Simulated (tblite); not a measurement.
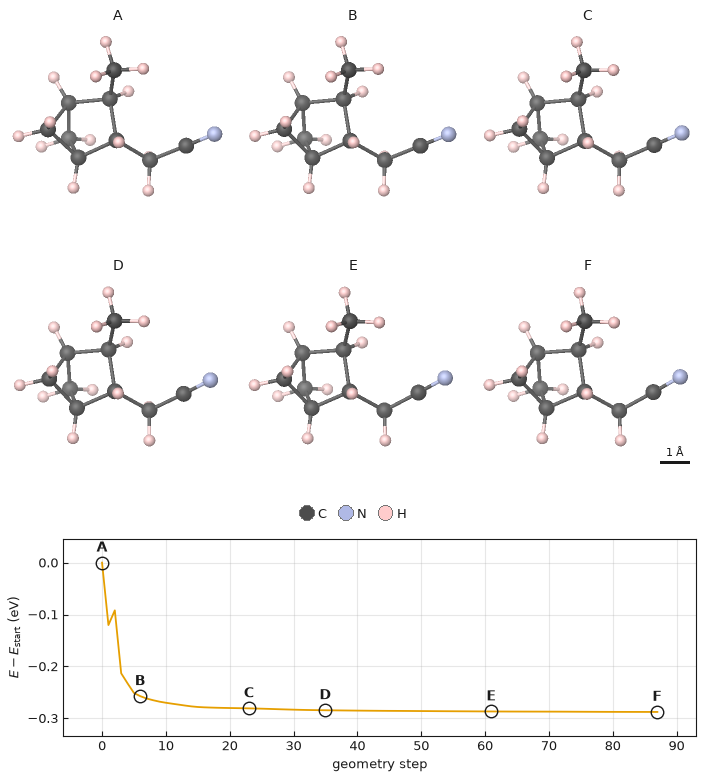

Frames of a relaxation of C₉H₁₃N, marked on the history of the run. A ball-and-stick model, seen at a tilt.

These are results of GFN2-xTB geometry optimisation, gas phase in tblite 0.8.0, not measurements. 

**What happens along the run?**

The energy falls by 0.288 eV in 87 geometry steps. The N atom moves most after the best rigid fit: 0.32 Å. By element the largest moves are N 0.32 Å, C 0.17 Å, H 0.15 Å. Some distances before and after: C–C 1.580 → 1.537 Å, C–C 1.463 → 1.439 Å, C–C 1.553 → 1.536 Å, C–H 1.102 → 1.088 Å. Bond angles that change, for instance: C–C–C 107.9° → 103.0°, C–C–H 117.8° → 122.0°, C–C–H 116.8° → 113.0°. From step 0 to 6: an H atom moves most (0.06 Å), energy −0.257 eV. From step 6 to 23: the N atom moves most (0.08 Å), energy −0.023 eV. From step 23 to 35: the N atom moves most (0.12 Å), energy −0.004 eV. From step 35 to 61: the N atom moves most (0.09 Å), energy −0.002 eV. From step 61 to 87: the N atom moves most (0.09 Å), energy −0.001 eV.

```csv
step,"E − E(0), eV"
0,0.0000
1,-0.1203
2,-0.0920
3,-0.2134
4,-0.2328
5,-0.2513
6,-0.2575
7,-0.2620
8,-0.2653
9,-0.2680
10,-0.2702
14,-0.2772
18,-0.2798
22,-0.2807
26,-0.2819
30,-0.2835
34,-0.2844
38,-0.2850
42,-0.2855
46,-0.2858
51,-0.2862
55,-0.2865
59,-0.2868
63,-0.2871
67,-0.2872
71,-0.2873
75,-0.2875
79,-0.2877
83,-0.2878
87,-0.2879
```

Run time: the GFN2-xTB geometry optimisation behind this (23 atoms in its input) took 0.57 s of wall time on one thread of Arm Neoverse V2, with a peak memory of 0.18 GiB. The host was shared, so the time is rough.
